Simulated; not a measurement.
ClGaH4O3

```yaml
atoms:
  - { symbol: Ga, position_ang: [-0.1637, -0.0732, 0.1759] }
  - { symbol: Cl, position_ang: [-0.2352, -1.0289, 2.1537] }
  - { symbol: O, position_ang: [1.4876, 0.2965, -0.5217] }
  - { symbol: H, position_ang: [2.1089, -0.4518, -0.5036] }
  - { symbol: O, position_ang: [-1.5714, -0.2068, -0.9332] }
  - { symbol: H, position_ang: [-2.3507, -0.5515, -0.4597] }
  - { symbol: O, position_ang: [0.0451, 1.9200, 0.8730] }
  - { symbol: H, position_ang: [0.9745, 1.8979, 0.5180] }
  - { symbol: H, position_ang: [0.1481, 1.8050, 1.8414] }
```

Level of theory: RKS PBE-D4/def2-SVP.

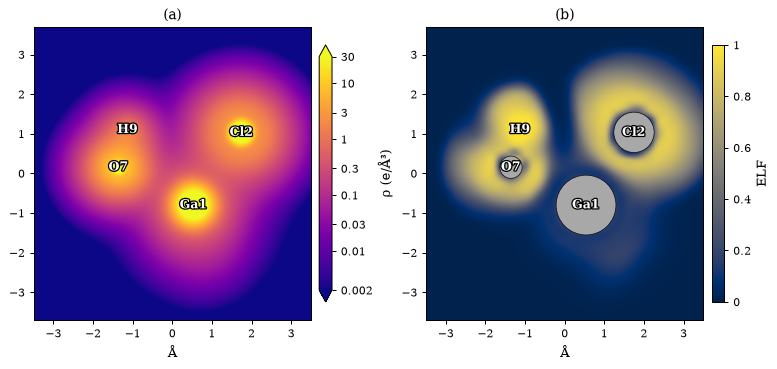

Figure 1. (a) total electron density; (b) electron localisation function on the plane of atoms Cl2, Ga1 and O7. Grey discs cover the atomic cores in the ELF map.

What do the fields say about this system?

Answer. Atoms in the plane: Ga, Cl, O and H.
Ga–Cl (2.20 Å): the density is about 0.62 e/Å³ at the midpoint; the ELF peaks at about 0.85 in the valence shell of Cl, 0.8 Å from its nucleus, and is about 0.55 at the midpoint.
O–H (0.98 Å): ρ is about 3.6 e/Å³ halfway; the ELF climbs to about 1 towards the hydrogen, as it does in any bond to H: a covalent bond by its length.
The ELF also peaks beside O7 and Cl2, away from the bonds: lone-pair regions.

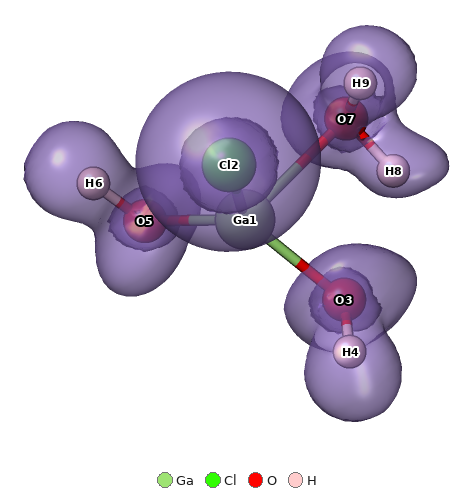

Figure 2. Isosurface of the ELF at 0.75 (purple), seen across its widest extent. Core shells and regions of very low density are left out.

What do the ELF domains correspond to?

Answer. The ELF exceeds this value in one region wrapped around Cl (its valence shell) and three joined regions spread over several atoms (H, O), in which their bonds and any lone pairs are merged. Along the contacts the grid gives the following. Ga–O (1.80 Å): the ELF peaks at about 0.85 in the valence shell of O, 0.6 Å from its nucleus, and is about 0.25 at the midpoint.

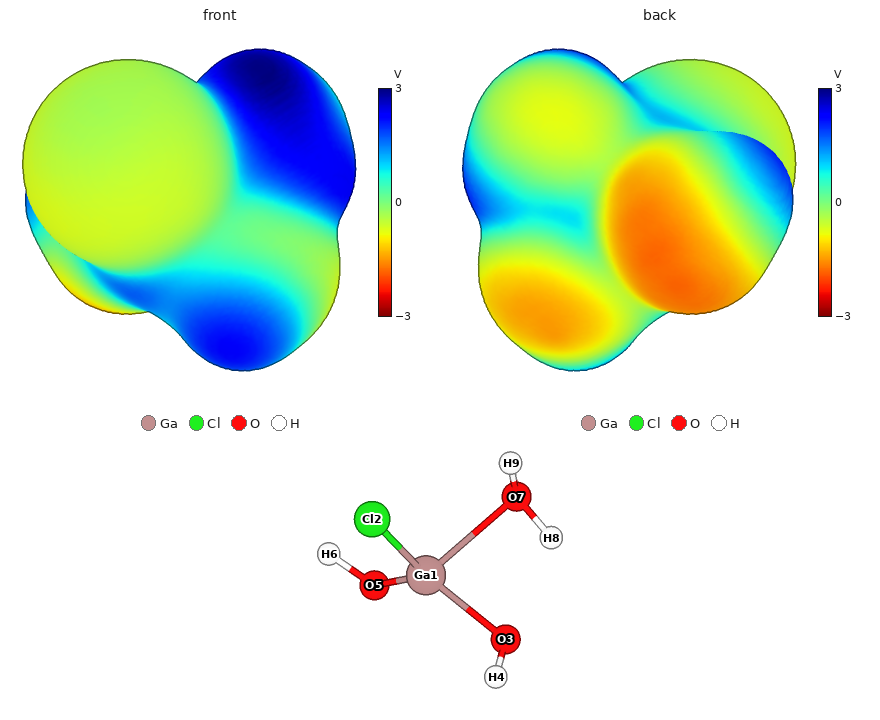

Figure 3. The molecular electrostatic potential painted on the density surface at 0.002 e/bohr³, seen from the front and from behind; red is negative and blue positive. The bare structure is drawn below in the same view.

Where is the surface potential most negative and most positive?

Answer. The most negative region (about −1.8 V) lies over O5, the most positive (about +2.9 V) over H9. O5 is a likely acceptor of a hydrogen bond.

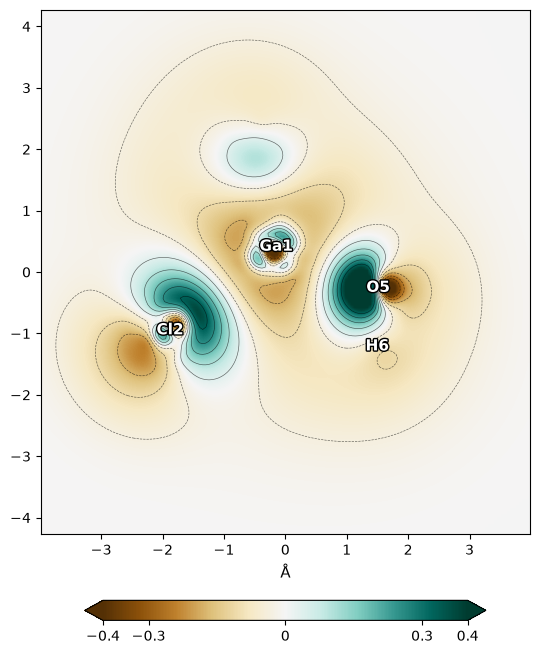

Figure 4. The LUMO on the plane of atoms Cl2, Ga1 and O5 (values in Å⁻³ᐟ²; the overall sign is arbitrary).

What is the character of this orbital?

Answer. Its weight (Hirshfeld) is mainly on Ga1 (about 35 %), Cl2 (about 15 %), O5 (about 10 %), O3 (about 10 %) and O7 (about 5 %). Its energy is −1.31 eV.

Time and hardware: the PBE-D4/def2-SVP relaxation behind this (9 atoms in its input) took 14 s on 4 threads of Arm Neoverse V2, with a peak memory of 0.17 GiB. The command was `dft run input.yaml --threads 4 --pin off --max-ram 5120MiB --backend cpu --events-out ev --progress --plain --runs-dir out`. The host was shared, and the program was a development build.
